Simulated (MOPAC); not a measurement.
# PM3 run of SiHF3 (SMILES F[SiH](F)F)

Aim: the adiabatic ionisation energy of SiHF3 at PM3, from 2 runs. 

The calculation is run with MOPAC 23.2.5.

10 further runs of the same task are left out: 10 set aside as unsound or not needed.

### 1 The molecule

SiHF3 has 5 atoms, charge 0, and is taken as a singlet. SMILES: `F[SiH](F)F`. All atoms were displaced at random from a relaxed shape. The run starts from this shape.

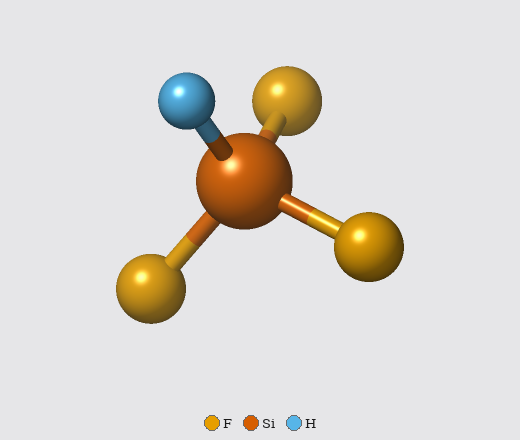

The structure, seen from a chosen angle (fluorine amber, silicon orange, hydrogen blue).

### 2 A geometry optimisation at PM3

Contents of run.mop:

```
pm3 ef gradients gnorm=0.05 disp cycles=300 bonds aux(precision=6) t=10m threads=1
F3HSi optimise

F     -0.447103 1    -0.085412 1     1.506749 1
Si     0.060382 1     0.005997 1     0.010415 1
F     -0.595669 1     1.279042 1    -0.643899 1
F     -0.490177 1    -1.259699 1    -0.788873 1
H      1.490881 1     0.070954 1    -0.075073 1
```

Command:

```
mopac run.mop
```

run.out:

```text
MOPAC v23.2.5
PM3 CALCULATION RESULTS
[...]
 *  GNORM      - EXIT WHEN GRADIENT NORM DROPS BELOW 0.050
[...]
           Empirical Formula: H F3 Si  =     5 atoms
      MOLECULAR POINT GROUP   :   C1
[...]
 CYCLE:     1 TIME:   0.000 TIME LEFT: 10.00M  GRAD.:    32.733 HEAT: -278.8655
[...]
 CYCLE:    13 TIME:   0.008 TIME LEFT: 10.00M  GRAD.:     0.047 HEAT: -280.1802
[...]
     SCF FIELD WAS ACHIEVED
[...]
                              SUM =       -280.18019 KCAL/MOL = FINAL HEAT OF FORMATION
          TOTAL ENERGY            =      -1414.97984 EV
          ELECTRONIC ENERGY       =      -2754.72992 EV
          CORE-CORE REPULSION     =       1339.75008 EV
          COSMO AREA              =         92.88 SQUARE ANGSTROMS
          COSMO VOLUME            =         78.90 CUBIC ANGSTROMS
          GRADIENT NORM           =          0.04681          =       0.02093 PER ATOM
          IONIZATION POTENTIAL    =         11.660208 EV
          HOMO LUMO ENERGIES (EV) =        -11.660  0.596
          NO. OF FILLED LEVELS    =         13
          MOLECULAR WEIGHT        =         86.0886         POINT GROUP:  C3v
[...]
                             CARTESIAN COORDINATES
   1    F       -0.462398452    -0.093596095     1.492331086
   2   Si        0.082782525     0.005335290     0.001553103
   3    F       -0.613901687     1.282587574    -0.640761748
   4    F       -0.506031131    -1.254645287    -0.769812555
   5    H        1.587031941     0.072644414    -0.062069832
           Empirical Formula: H F3 Si  =     5 atoms
      MOLECULAR POINT GROUP   :   C3v
[...]
              NET ATOMIC CHARGES AND DIPOLE CONTRIBUTIONS
  ATOM NO.   TYPE          CHARGE      No. of ELECS.   s-Pop       p-Pop
    1          F          -0.298468        7.2985     1.60733     5.69114
    2         Si           1.050009        2.9500     0.86390     2.08609
    3          F          -0.298473        7.2985     1.60730     5.69117
    4          F          -0.298459        7.2985     1.60730     5.69116
    5          H          -0.154610        1.1546     1.15461
 DIPOLE           X         Y         Z       TOTAL
 POINT-CHG.     1.507     0.067    -0.063     1.510
 HYBRID        -0.004    -0.000     0.000     0.004
 SUM            1.503     0.067    -0.063     1.506
[...]
 * JOB ENDED NORMALLY *
[...]
```

It took 0.04 s on 1 thread of Arm Neoverse V1, shared host.

The path in brief:

| step | energy from the first frame kept (eV) | largest force (eV/Å) |
| --- | --- | --- |
| 0 | 0.0000 | 1.0303 |
| 1 | -0.0186 | 0.8132 |
| 2 | -0.0398 | 0.6026 |
| 3 | -0.0411 | 0.9237 |
| 4 | -0.0502 | 0.5888 |
| 5 | -0.0518 | 0.4487 |
| 6 | -0.0562 | 0.0757 |
| 7 | -0.0567 | 0.0493 |
| 8 | -0.0570 | 0.0163 |
| 9 | -0.0570 | 0.0069 |
| 10 | -0.0570 | 0.0048 |
| 11 | -0.0570 | 0.0031 |
| 12 | -0.0570 | 0.0012 |

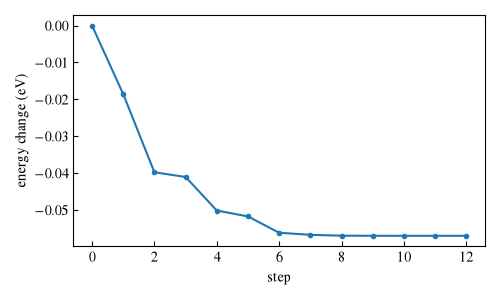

Energy along the run.

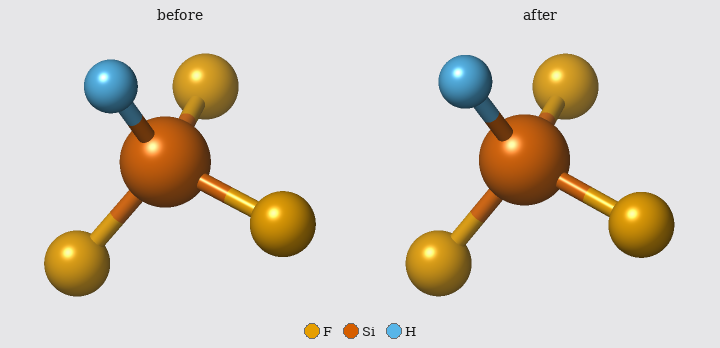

Before and after, at one scale.

After the run. Bond lengths: F1–Si2 1.590 Å, Si2–F3 1.590 Å, Si2–F4 1.590 Å, Si2–H5 1.507 Å. Angles: F1–Si2–F3 106.2°, F1–Si2–F4 106.2°, F3–Si2–F4 106.2°, F1–Si2–H5 112.6°, F3–Si2–H5 112.6°, F4–Si2–H5 112.6°.

### 3 The doublet cation: a structure relaxation at PM3

Contents of mol.mop:

```
PM3 GNORM=0.05 CYCLES=300 UHF DOUBLET CHARGE=1 DISP THREADS=1 AUX(PRECISION=6)
F3HSi

F     -0.462398 +1    -0.093596 +1     1.492331 +1
Si     0.082783 +1     0.005335 +1     0.001553 +1
F     -0.613902 +1     1.282588 +1    -0.640762 +1
F     -0.506031 +1    -1.254645 +1    -0.769813 +1
H      1.587032 +1     0.072644 +1    -0.062070 +1
```

Command:

```
mopac mol.mop
```

mol.out:

```text
MOPAC v23.2.5
PM3 CALCULATION RESULTS
[...]
 *  GNORM      - EXIT WHEN GRADIENT NORM DROPS BELOW 0.050
[...]
           Empirical Formula: H F3 Si  =     5 atoms
      MOLECULAR POINT GROUP   :   C3v
[...]
 CYCLE:     1 TIME:   0.008 TIME LEFT:  2.00D  GRAD.:   172.498 HEAT: -25.01736
[...]
 CYCLE:    21 TIME:   0.000 TIME LEFT:  2.00D  GRAD.:     0.021 HEAT: -49.64287
[...]
     SCF FIELD WAS ACHIEVED
[...]
                              SUM =        -49.64287 KCAL/MOL = FINAL HEAT OF FORMATION
          TOTAL ENERGY            =      -1404.98280 EV
          ELECTRONIC ENERGY       =      -2731.42882 EV
          CORE-CORE REPULSION     =       1326.44603 EV
          COSMO AREA              =         91.58 SQUARE ANGSTROMS
          COSMO VOLUME            =         77.75 CUBIC ANGSTROMS
          GRADIENT NORM           =          0.02148          =       0.00961 PER ATOM
          IONIZATION POTENTIAL    =         18.885337 EV
          ALPHA SOMO LUMO (EV)    =        -18.885 -5.808
          BETA  SOMO LUMO (EV)    =        -20.920 -8.085
          NO. OF ALPHA ELECTRONS  =         13
          NO. OF BETA  ELECTRONS  =         12
          MOLECULAR WEIGHT        =         86.0886         POINT GROUP:  C3v
[...]
                             CARTESIAN COORDINATES
   1    F       -0.316494145    -0.089972742     1.548892814
   2   Si       -0.263057424    -0.010016331     0.016125774
   3    F       -0.471844303     1.344906595    -0.676082923
   4    F       -0.358823750    -1.301135160    -0.809939656
   5    H        1.523313658     0.069228607    -0.057001822
           Empirical Formula: H F3 Si  =     5 atoms
      MOLECULAR POINT GROUP   :   C3v
[...]
              NET ATOMIC CHARGES AND DIPOLE CONTRIBUTIONS
  ATOM NO.   TYPE          CHARGE      No. of ELECS.   s-Pop       p-Pop
    1          F          -0.220850        7.2209     1.60012     5.62073
    2         Si           1.605084        2.3949     0.74330     1.65161
    3          F          -0.220853        7.2209     1.60011     5.62075
    4          F          -0.220849        7.2208     1.60011     5.62074
    5          H           0.057468        0.9425     0.94253
 DIPOLE           X         Y         Z       TOTAL
 POINT-CHG.     1.152     0.052    -0.047     1.154
 HYBRID         0.255     0.011    -0.010     0.256
 SUM            1.407     0.063    -0.057     1.410
[...]
                    (S**2)  =    0.752130
[...]
 * JOB ENDED NORMALLY *
[...]
```

Wall time 0.04 s (1 thread of Arm Neoverse V1, shared host).

The path in brief:

| step | energy from the first frame kept (eV) | largest force (eV/Å) |
| --- | --- | --- |
| 0 | 0.0000 | 6.4759 |
| 1 | -0.2571 | 5.1779 |
| 2 | -0.5671 | 5.3328 |
| 3 | -0.7051 | 3.2526 |
| 4 | -0.9557 | 1.3256 |
| 5 | -0.9797 | 1.1049 |
| 6 | -1.0124 | 0.5098 |
| 7 | -1.0379 | 0.3627 |
| 8 | -1.0482 | 0.3185 |
| 9 | -1.0540 | 0.2763 |
| 10 | -1.0632 | 0.2800 |
| 11 | -1.0665 | 0.1744 |
| 12 | -1.0677 | 0.0386 |
| 13 | -1.0678 | 0.0080 |
| 14 | -1.0678 | 0.0060 |
| 15 | -1.0678 | 0.0039 |
| 16 | -1.0678 | 0.0043 |
| 17 | -1.0679 | 0.0074 |
| 18 | -1.0679 | 0.0035 |
| 19 | -1.0679 | 0.0022 |
| 20 | -1.0679 | 0.0005 |

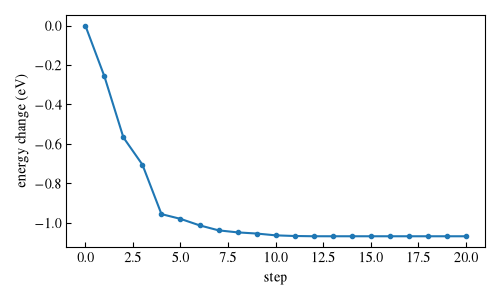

Energy along the run.

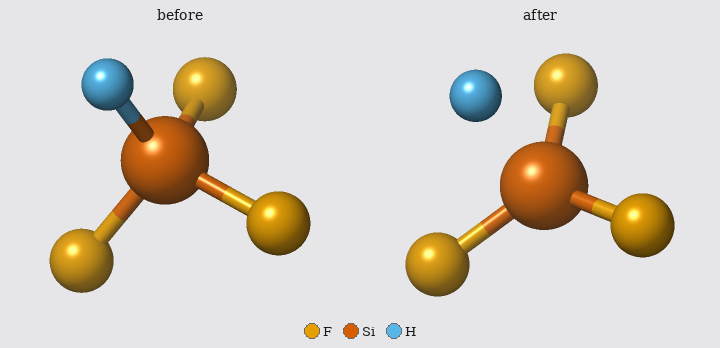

Before and after, at one scale.

After the run. Bond lengths: F1–Si2 1.536 Å, Si2–F3 1.536 Å, Si2–F4 1.536 Å. Angles: F1–Si2–F3 119.4°, F1–Si2–F4 119.4°, F3–Si2–F4 119.4°. A long bond or contact: Si2–H5 1.790 Å.

### 4 Outcome

At PM3:

| quantity | value |
| --- | --- |
| run 1, PM3: total energy at the end | -51.99955 Eh |
| run 1, PM3: dipole moment | 1.51 D |
| run 1, PM3: HOMO energy | -11.66 eV |
| run 1, PM3: LUMO energy | 0.60 eV |
| run 1, PM3: HOMO–LUMO gap | 12.26 eV |
| run 1, PM3: heat of formation | -280.2 kcal/mol |
| doublet cation: total energy at the end | -51.63217 Eh |
| doublet cation: HOMO energy (over α and β) | -18.89 eV |
| doublet cation: LUMO energy (over α and β) | -8.09 eV |
| doublet cation: heat of formation | -49.6 kcal/mol |
| doublet cation: ⟨S²⟩ | 0.752 |
| adiabatic ionisation energy (to the doublet cation, no zero-point term) | 9.997 eV |

In words: The adiabatic ionisation energy (to the doublet cation, no zero-point term) is 10.00 eV (965 kJ/mol). The optimisation (run 1, PM3) took 12 steps and changed the energy by -0.057 eV. The optimisation (doublet cation) took 20 steps and changed the energy by -1.068 eV.
